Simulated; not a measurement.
# F on Pt(100): change of the work function, part 2 of 4

Aim: the work function of Pt(100) at several coverages of F (hollow site), and the dipole that each adsorbate carries.

Plane-wave DFT, PBE, built-in PAW.

So far, work function, upper face (eV): step 2 (the clean slab) 5.66.

### Step 3. The covered slab, k-mesh 4×4×1, coverage 0.111 ML

System of this step: Pt36F (F/Pt(100)). The cell holds 37 atoms: 36 Pt and 1 F. Its edges and angles: a = 8.316 Å, b = 8.316 Å, c = 24.538 Å, α = 90.0°, β = 90.0°, γ = 90.0°. Vacuum lies along c.

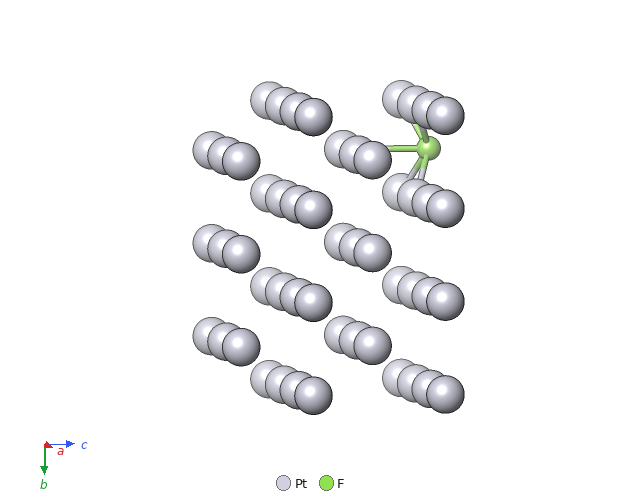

The cell of this step (platinum light grey, fluorine green). Bonds to atoms that aren't drawn are left out. Some periodic images of atoms are drawn too.

The clean slab as it ended is repeated in the plane and the adsorbate is set on one face; the cell's size fixes the coverage, and the k-mesh shrinks with it to keep the sampling density about even. Adsorbate and upper layers relax, since the dipole depends on the height.

File input.yaml:

```yaml
crystal:
  lattice:
    - [8.3155757469, 0.0, 0.0]
    - [0.0, 8.3155757469, 0.0]
    - [0.0, 0.0, 24.5384938827]
  atoms:
    - { symbol: Pt, position: [0.1666666667, 0.1666666667, 0.3667706764] }
    - { symbol: Pt, position: [0.0, 0.0, 0.4466451793] }
    - { symbol: Pt, position: [0.1666666667, 0.1666666667, 0.5283559097] }
    - { symbol: Pt, position: [0.0, 0.0, 0.6087779451] }
    - { symbol: Pt, position: [0.1666666667, 0.5, 0.3667706764] }
    - { symbol: Pt, position: [0.0, 0.3333333333, 0.4466451793] }
    - { symbol: Pt, position: [0.1666666667, 0.5, 0.5283559097] }
    - { symbol: Pt, position: [0.0, 0.3333333333, 0.6087779451] }
    - { symbol: Pt, position: [0.1666666667, 0.8333333333, 0.3667706764] }
    - { symbol: Pt, position: [0.0, 0.6666666667, 0.4466451793] }
    - { symbol: Pt, position: [0.1666666667, 0.8333333333, 0.5283559097] }
    - { symbol: Pt, position: [0.0, 0.6666666667, 0.6087779451] }
    - { symbol: Pt, position: [0.5, 0.1666666667, 0.3667706764] }
    - { symbol: Pt, position: [0.3333333333, 0.0, 0.4466451793] }
    - { symbol: Pt, position: [0.5, 0.1666666667, 0.5283559097] }
    - { symbol: Pt, position: [0.3333333333, 0.0, 0.6087779451] }
    - { symbol: Pt, position: [0.5, 0.5, 0.3667706764] }
    - { symbol: Pt, position: [0.3333333333, 0.3333333333, 0.4466451793] }
    - { symbol: Pt, position: [0.5, 0.5, 0.5283559097] }
    - { symbol: Pt, position: [0.3333333333, 0.3333333333, 0.6087779451] }
    - { symbol: Pt, position: [0.5, 0.8333333333, 0.3667706764] }
    - { symbol: Pt, position: [0.3333333333, 0.6666666667, 0.4466451793] }
    - { symbol: Pt, position: [0.5, 0.8333333333, 0.5283559097] }
    - { symbol: Pt, position: [0.3333333333, 0.6666666667, 0.6087779451] }
    - { symbol: Pt, position: [0.8333333333, 0.1666666667, 0.3667706764] }
    - { symbol: Pt, position: [0.6666666667, 0.0, 0.4466451793] }
    - { symbol: Pt, position: [0.8333333333, 0.1666666667, 0.5283559097] }
    - { symbol: Pt, position: [0.6666666667, 0.0, 0.6087779451] }
    - { symbol: Pt, position: [0.8333333333, 0.5, 0.3667706764] }
    - { symbol: Pt, position: [0.6666666667, 0.3333333333, 0.4466451793] }
    - { symbol: Pt, position: [0.8333333333, 0.5, 0.5283559097] }
    - { symbol: Pt, position: [0.6666666667, 0.3333333333, 0.6087779451] }
    - { symbol: Pt, position: [0.8333333333, 0.8333333333, 0.3667706764] }
    - { symbol: Pt, position: [0.6666666667, 0.6666666667, 0.4466451793] }
    - { symbol: Pt, position: [0.8333333333, 0.8333333333, 0.5283559097] }
    - { symbol: Pt, position: [0.6666666667, 0.6666666667, 0.6087779451] }
    - { symbol: F, position: [0.1666666667, 0.1666666667, 0.6332293236] }
kpoints:
  mp_grid: { grid: [4, 4, 1] }
hamiltonian:
  xc: pbe
scf:
  occupations: { method: fermi_dirac, width: 0.1 }
  convergence: { dr2_threshold: 1.0e-08 }
efield:
  axis: 3
  dipole_correction: true
  ramp_position: 0.97
  ramp_width: 0.06
relax:
  f_tol: 0.02
  max_steps: 60
  constraints:
    - { sites: [0, 1, 4, 5, 8, 9, 12, 13, 16, 17, 20, 21, 24, 25, 28, 29, 32, 33] }
output:
  write_potential: true
  write_density: true
  volumetric_format: npy
```

Command:

```bash
$ dft run input.yaml --threads 4 --pin off --max-ram 16384MiB --backend cpu --events-out ev --progress --plain --runs-dir out
```

Numbers of over 12 decimals in the logs are rounded to 6 here.

The program printed:

```text
[...]
Crystal: 37 atoms, lattice volume = 1696.807 Å³
Basis set: ecut = 420 eV, 33107 PW (Γ), exchange–correlation on 120×120×360 points (8 copies of the dense FFT grid, shifted against one another)
Bands: 393, of which v1, the nominal top of the filled ones, is band 328 counted from 1 (327 counted from 0)
Symmetry: 8 space group operations
[...]
k-points: 6 of 16
[...]
SCF iter   1: F=—  HF=-451618.656974 eV  |F-HF|=—  |Δ(HF+E_count)|=         —  Δρ=8.94e-3  dr2=1.51e1  ethr=1.77e-3  p=-0.008 e·Å  D=-8.09e-4 V/Å  ΔV_dip=0.02 eV  dr2_dipole=4.30e0  V_vac-E_F(+/−)=5.15/5.13 eV  ⟨swp⟩=7.0  Hψ=9918  notcnv=0  defer=124
[...]
SCF iter  13: F=-451618.326901 eV  HF=-451618.326901 eV  |F-HF|=2.94e-8  |Δ(HF+E_count)|=   6.61e-8  Δρ=3.02e-7  dr2=3.45e-9  ethr=1.53e-12  p=0.072 e·Å  D=7.65e-3 V/Å  ΔV_dip=-0.19 eV  dr2_dipole=4.94e-11  V_vac-E_F(+/−)=5.47/5.66 eV  ⟨swp⟩=9.0  Hψ=14783  notcnv=0
SCF 1 converged in 13 iterations: F = -451618.326901 eV  dr2 = 3.45e-9
[...]
relax step   1: F+E_penalty+E_count = -451618.32690141 eV  Δ(F+E_penalty+E_count) = +0.000e0 eV  max|allowed force component| = 5.950e0 eV/Å  Δτ_max = 0.0000 Å  (13 SCF iters, accepted)
[...]
SCF iter  13: F=-451620.185474 eV  HF=-451620.185474 eV  |F-HF|=1.16e-8  |Δ(HF+E_count)|=   4.97e-8  Δρ=2.33e-7  dr2=3.04e-9  ethr=1.11e-12  p=0.034 e·Å  D=3.68e-3 V/Å  ΔV_dip=-0.09 eV  dr2_dipole=1.10e-10  V_vac-E_F(+/−)=5.57/5.66 eV  ⟨swp⟩=8.0  Hψ=13721  notcnv=0
SCF 2 converged in 13 iterations: F = -451620.185474 eV  dr2 = 3.04e-9
[...]
relax step   2: F+E_penalty+E_count = -451620.18547389 eV  Δ(F+E_penalty+E_count) = -1.859e0 eV  max|allowed force component| = 3.155e0 eV/Å  Δτ_max = 0.1947 Å  (13 SCF iters, accepted)
SCF iter   1: F=—  HF=-451620.850948 eV  |F-HF|=—  |Δ(HF+E_count)|=         —  Δρ=4.51e-3  dr2=2.78e-1  ethr=9.88e-4  p=0.034 e·Å  D=3.68e-3 V/Å  ΔV_dip=-0.09 eV  dr2_dipole=8.60e-3  V_vac-E_F(+/−)=5.57/5.66 eV  ⟨swp⟩=4.2  Hψ=4663  notcnv=0  defer=190
[...]
SCF iter  12: F=-451620.800645 eV  HF=-451620.800645 eV  |F-HF|=2.19e-8  |Δ(HF+E_count)|=   4.16e-8  Δρ=3.05e-7  dr2=3.92e-9  ethr=1.53e-12  p=-0.006 e·Å  D=-5.99e-4 V/Å  ΔV_dip=0.01 eV  dr2_dipole=1.15e-11  V_vac-E_F(+/−)=5.67/5.66 eV  ⟨swp⟩=9.0  Hψ=14158  notcnv=0
SCF 3 converged in 12 iterations: F = -451620.800645 eV  dr2 = 3.92e-9
relax step   3: F+E_penalty+E_count = -451620.80064548 eV  Δ(F+E_penalty+E_count) = -6.152e-1 eV  max|allowed force component| = 1.771e0 eV/Å  Δτ_max = 0.1949 Å  (12 SCF iters, accepted)
[...]
relax step   4: F+E_penalty+E_count = -451621.07419646 eV  Δ(F+E_penalty+E_count) = -2.736e-1 eV  max|allowed force component| = 8.171e-1 eV/Å  Δτ_max = 0.1949 Å  (12 SCF iters, accepted)
[...]
relax step   5: F+E_penalty+E_count = -451621.18164526 eV  Δ(F+E_penalty+E_count) = -1.074e-1 eV  max|allowed force component| = 1.775e-1 eV/Å  Δτ_max = 0.1956 Å  (11 SCF iters, accepted)
SCF iter   1: F=—  HF=-451621.195008 eV  |F-HF|=—  |Δ(HF+E_count)|=         —  Δρ=1.35e-3  dr2=6.06e-2  ethr=7.40e-5  p=-0.093 e·Å  D=-9.89e-3 V/Å  ΔV_dip=0.24 eV  dr2_dipole=1.23e-2  V_vac-E_F(+/−)=5.90/5.66 eV  ⟨swp⟩=2.8  Hψ=4536  notcnv=0  defer=191
[...]
SCF iter  10: F=-451621.189704 eV  HF=-451621.189704 eV  |F-HF|=3.77e-8  |Δ(HF+E_count)|=   8.74e-8  Δρ=5.09e-7  dr2=7.29e-9  ethr=1.53e-12  p=-0.107 e·Å  D=-1.14e-2 V/Å  ΔV_dip=0.28 eV  dr2_dipole=9.07e-11  V_vac-E_F(+/−)=5.94/5.66 eV  ⟨swp⟩=7.3  Hψ=15851  notcnv=0
SCF 6 converged in 10 iterations: F = -451621.189704 eV  dr2 = 7.29e-9
relax step   6: F+E_penalty+E_count = -451621.18970384 eV  Δ(F+E_penalty+E_count) = -8.059e-3 eV  max|allowed force component| = 1.919e-2 eV/Å  Δτ_max = 0.0654 Å  (10 SCF iters, accepted)
NSCF: frozen V_eff on 6 k-points
[...]
SCF converged after 10 iterations
Free energy (F): -451621.189704 eV
[...]
Internal energy: -451619.110065 eV  (E = F + TS)
E sigma→0 (E₀):  -451620.149884 eV
Entropy (-TS):   -2.079639 eV (-56.206 meV/atom)
Fermi energy:    3.558311 eV
Dipole field:    D = -0.011441 V/Å  (p = -0.107285 e·Å, saw-weighted, corrected)
Work function:   Φ+ = 5.9400 eV   Φ− = 5.6593 eV
[...]
--- Forces (eV/Å), atoms counted from 1 ---
  atom   1  Pt     0.00000000     0.00000000    -0.11564148
  atom   2  Pt     0.02425613     0.02425613     0.05564549
  atom   3  Pt     0.00000000     0.00000000    -0.01480426
  atom   4  Pt    -0.00474655    -0.00474655     0.00257393
  atom   5  Pt     0.00000000    -0.02136854    -0.07847752
  atom   6  Pt     0.02425613    -0.02425613     0.05564549
  atom   7  Pt     0.00000000    -0.00419608     0.00026527
  atom   8  Pt    -0.00474655     0.00474655     0.00257393
  atom   9  Pt     0.00000000     0.02136854    -0.07847752
  atom  10  Pt    -0.03380577     0.00000000     0.04415163
  atom  11  Pt     0.00000000     0.00419608     0.00026527
  atom  12  Pt    -0.00360803     0.00000000    -0.00456820
  atom  13  Pt    -0.02136854     0.00000000    -0.07847752
  atom  14  Pt    -0.02425613     0.02425613     0.05564549
  atom  15  Pt    -0.00419608     0.00000000     0.00026527
  atom  16  Pt     0.00474655    -0.00474655     0.00257393
  atom  17  Pt    -0.00476261    -0.00476261    -0.10145530
  atom  18  Pt    -0.02425613    -0.02425613     0.05564549
  atom  19  Pt    -0.00129254    -0.00129254    -0.00425920
  atom  20  Pt     0.00474655     0.00474655     0.00257393
  atom  21  Pt    -0.00476261     0.00476261    -0.10145530
  atom  22  Pt     0.03380577     0.00000000     0.04415163
  atom  23  Pt    -0.00129254     0.00129254    -0.00425920
  atom  24  Pt     0.00360803     0.00000000    -0.00456820
  atom  25  Pt     0.02136854     0.00000000    -0.07847752
  atom  26  Pt     0.00000000    -0.03380577     0.04415163
  atom  27  Pt     0.00419608     0.00000000     0.00026527
  atom  28  Pt     0.00000000    -0.00360803    -0.00456820
  atom  29  Pt     0.00476261    -0.00476261    -0.10145530
  atom  30  Pt     0.00000000     0.03380577     0.04415163
  atom  31  Pt     0.00129254    -0.00129254    -0.00425920
  atom  32  Pt     0.00000000     0.00360803    -0.00456820
  atom  33  Pt     0.00476261     0.00476261    -0.10145530
  atom  34  Pt     0.00000000     0.00000000     0.45512532
  atom  35  Pt     0.00129254     0.00129254    -0.00425920
  atom  36  Pt    -0.00000000     0.00000000     0.00065571
  atom  37  F     -0.00000000     0.00000000     0.01918884
  max |Σ_I F_I| component: 2.85e-5 eV/Å
--- Band table (eV; the first three rows and the last of 6) ---
  k-point 0: bands = [... 324 lower, 3.3572, 3.3883, 3.3883, 3.4740, 3.4875, 3.4938, 3.4938, 3.5305, ... 61 higher]
  k-point 1: bands = [... 324 lower, 3.4736, 3.4800, 3.5134, 3.5356, 3.5691, 3.5705, 3.5845, 3.5920, ... 61 higher]
  k-point 2: bands = [... 324 lower, 3.4647, 3.4818, 3.5285, 3.5316, 3.5465, 3.5567, 3.5954, 3.5992, ... 61 higher]
  k-point 5: bands = [... 324 lower, 3.5821, 3.5897, 3.5897, 3.5954, 3.7125, 3.7403, 3.7677, 3.7677, ... 61 higher]
--- Relaxed structure (6 steps of the walk, 6 accepted, 0 SCFs on fresh bases) ---
  F+E_penalty+E_count = -451621.18970384 eV   max|allowed force component| = 1.919e-2 eV/Å
  atoms:
    - { symbol: Pt, position: [0.166667, 0.166667, 0.366771] }
    - { symbol: Pt, position: [1.6666659794015238e-11, 1.6666659794015238e-11, 0.4466451793] }
    - { symbol: Pt, position: [0.166667, 0.166667, 0.529111] }
    - { symbol: Pt, position: [-0.00632269, -0.00632269, 0.608362] }
    - { symbol: Pt, position: [0.166667, 0.500000, 0.366771] }
    - { symbol: Pt, position: [1.6666659794015238e-11, 0.333333, 0.4466451793] }
    - { symbol: Pt, position: [0.166667, 0.500275, 0.527865] }
    - { symbol: Pt, position: [-0.00632269, 0.339656, 0.608362] }
    - { symbol: Pt, position: [0.166667, 0.833333, 0.366771] }
    - { symbol: Pt, position: [1.6666659794015238e-11, 0.666667, 0.4466451793] }
    - { symbol: Pt, position: [0.166667, 0.833058, 0.527865] }
    - { symbol: Pt, position: [0.00107348, 0.666667, 0.609191] }
    - { symbol: Pt, position: [0.500000, 0.166667, 0.366771] }
    - { symbol: Pt, position: [0.333333, 1.6666659794015238e-11, 0.4466451793] }
    - { symbol: Pt, position: [0.500275, 0.166667, 0.527865] }
    - { symbol: Pt, position: [0.339656, -0.00632269, 0.608362] }
    - { symbol: Pt, position: [0.500000, 0.500000, 0.366771] }
    - { symbol: Pt, position: [0.333333, 0.333333, 0.4466451793] }
    - { symbol: Pt, position: [0.499772, 0.499772, 0.528674] }
    - { symbol: Pt, position: [0.339656, 0.339656, 0.608362] }
    - { symbol: Pt, position: [0.500000, 0.833333, 0.366771] }
    - { symbol: Pt, position: [0.333333, 0.666667, 0.4466451793] }
    - { symbol: Pt, position: [0.499772, 0.833561, 0.528674] }
    - { symbol: Pt, position: [0.332260, 0.666667, 0.609191] }
    - { symbol: Pt, position: [0.833333, 0.166667, 0.366771] }
    - { symbol: Pt, position: [0.666667, 1.6666659794015238e-11, 0.4466451793] }
    - { symbol: Pt, position: [0.833058, 0.166667, 0.527865] }
    - { symbol: Pt, position: [0.666667, 0.00107348, 0.609191] }
    - { symbol: Pt, position: [0.833333, 0.500000, 0.366771] }
    - { symbol: Pt, position: [0.666667, 0.333333, 0.4466451793] }
    - { symbol: Pt, position: [0.833561, 0.499772, 0.528674] }
    - { symbol: Pt, position: [0.666667, 0.332260, 0.609191] }
    - { symbol: Pt, position: [0.833333, 0.833333, 0.366771] }
    - { symbol: Pt, position: [0.666667, 0.666667, 0.4466451793] }
    - { symbol: Pt, position: [0.833561, 0.833561, 0.528674] }
    - { symbol: Pt, position: [0.666667, 0.666667, 0.609099] }
    - { symbol: F, position: [0.166667, 0.166667, 0.667688] }
```

Elapsed: 19 min, on 4 threads of Arm Neoverse V1, shared host; peak memory 11 GiB.

This run has no spin polarisation although its electron count is odd.

The steps of the relaxation:

```
step  energy less that of the first step (eV)  largest force component (eV/Å)
   1                                   0.0000                          5.9496
   2                                  -1.8586                          3.1547
   3                                  -2.4737                          1.7710
   4                                  -2.7473                          0.8171
   5                                  -2.8547                          0.1775
   6                                  -2.8628                          0.0192
```

The run keeps the 8 symmetry operations that it works with, so distortions that break them were not tested.

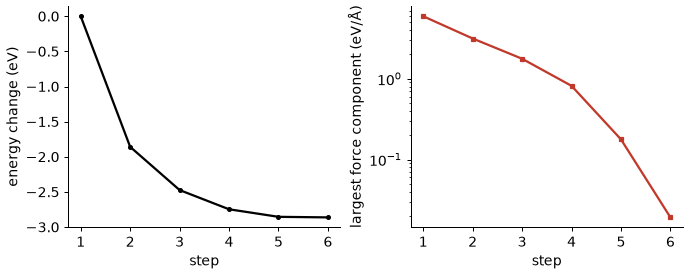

Energy and largest force along the relaxation.

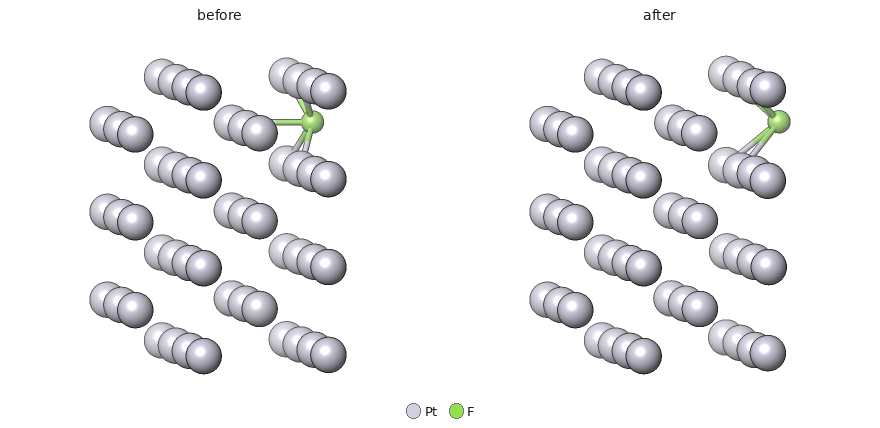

The structure before and after the relaxation, drawn at the same scale. Bonds to atoms that aren't drawn are left out.

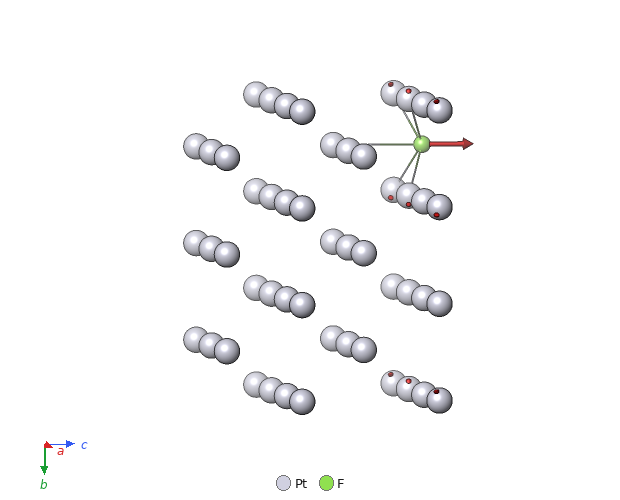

Displacements in the relaxation, exaggerated; the longest in the cell stands for 0.85 Å. Bonds to atoms that aren't drawn are left out. Some periodic images of atoms are drawn too.

The atoms that moved most (Å):

```
atom      dx      dy      dz  length
 F37   0.000   0.000   0.846   0.846
Pt20   0.053   0.053  -0.010   0.075
Pt16   0.053  -0.053  -0.010   0.075
 Pt8  -0.053   0.053  -0.010   0.075
 Pt4  -0.053  -0.053  -0.010   0.075
 Pt3   0.000   0.000   0.019   0.019
Pt32   0.000  -0.009   0.010   0.014
Pt24  -0.009   0.000   0.010   0.014
```

The relaxed structure:

```
Pt F
1.0
     8.31558    0.00000    0.00000
     0.00000    8.31558    0.00000
     0.00000    0.00000   24.53849
Pt F
36 1
Cartesian
  1.3859 1.3859 9.0000
  0.0000 0.0000 10.9600
  1.3859 1.3859 12.9836
  -0.0526 -0.0526 14.9283
  1.3859 4.1578 9.0000
  0.0000 2.7719 10.9600
  1.3859 4.1601 12.9530
  -0.0526 2.8244 14.9283
  1.3859 6.9296 9.0000
  0.0000 5.5437 10.9600
  1.3859 6.9274 12.9530
  0.0089 5.5437 14.9486
  4.1578 1.3859 9.0000
  2.7719 0.0000 10.9600
  4.1601 1.3859 12.9530
  2.8244 -0.0526 14.9283
  4.1578 4.1578 9.0000
  2.7719 2.7719 10.9600
  4.1559 4.1559 12.9729
  2.8244 2.8244 14.9283
  4.1578 6.9296 9.0000
  2.7719 5.5437 10.9600
  4.1559 6.9315 12.9729
  2.7629 5.5437 14.9486
  6.9296 1.3859 9.0000
  5.5437 0.0000 10.9600
  6.9274 1.3859 12.9530
  5.5437 0.0089 14.9486
  6.9296 4.1578 9.0000
  5.5437 2.7719 10.9600
  6.9315 4.1559 12.9729
  5.5437 2.7629 14.9486
  6.9296 6.9296 9.0000
  5.5437 5.5437 10.9600
  6.9315 6.9315 12.9729
  5.5437 5.5437 14.9464
  1.3859 1.3859 16.3841
```

Numbers from this step:

```
energy at zero smearing        : -451620.1499 eV
work function, upper face      : 5.940 eV
work function, lower face      : 5.659 eV
dipole along the normal        : -0.1073 e·Å
step between the vacuum levels : 0.2807 eV
```

Running mean over 1.96 Å of the planar mean; the ramp of the sawtooth is left out. Table of electron's electrostatic potential energy less the Fermi level by z:

```
z (Å)  electron's electrostatic potential energy less the Fermi level (eV)
    4                                                                 5.66
    6                                                                 5.62
    8                                                                -3.02
   10                                                                -12.0
   12                                                                -11.7
   14                                                                -11.8
   16                                                                -2.63
   18                                                                 5.88
   20                                                                 5.94
```

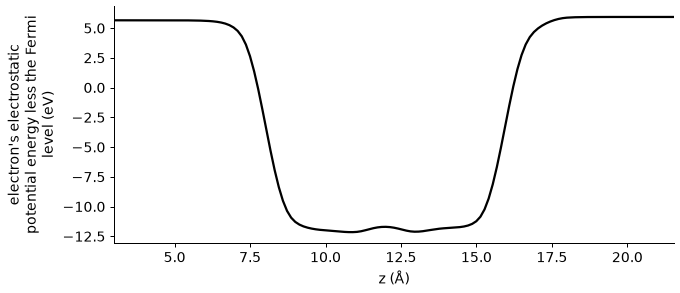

Electron's electrostatic potential energy less the Fermi level, plotted against z.

The relaxation took 6 steps and lowered the energy by 2.9 eV; the largest force on the free atoms ends at 0.019 eV/Å.

The covered face has 5.94 eV, +0.28 eV against the clean one; the bare back face has moved by +0.01 eV, a measure of how thin the slab is.

(Part 2 of 4 ends here.)

[Logs are printed without paths, hosts, clocks, repeated set-up lines and the standing remarks that a program may print on its own settings, such as how far it seeks lower states.]

[Hosts, paths, dates, database ids (printed as entryN), source tags and the programs' standing remarks are cut or masked in the printed files.]

[Maps of the electrostatic potential energy from the program leave out the sawtooth potential of an applied field or a dipole correction, so their vacuum need not be flat; planar profiles and work functions include it.]
